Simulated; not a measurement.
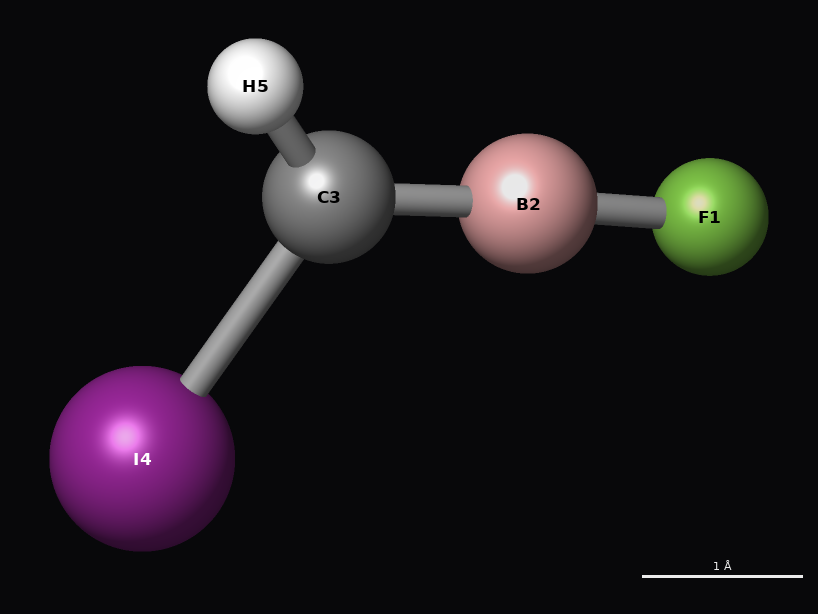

Numbered structure. The computed structure is the end point of a PBE0-D4/def2-TZVP optimisation. No frequency run is at hand to confirm it as a minimum.

### Describe the coordination of atom 3.

C3 has 3 neighbours (B2 at 1.38, I4 at 2.10, H5 at 1.08 Å); the arrangement is trigonal planar.

### Describe the coordination of atom 2.

B2 has 2 neighbours (F1 at 1.28, C3 at 1.38 Å); the arrangement is linear.

The PBE0-D4/def2-TZVP run behind this (5 atoms in its input) took 25 s on 2 threads of Arm Neoverse V1. The host was shared, so the time is rough. The program was a development build.
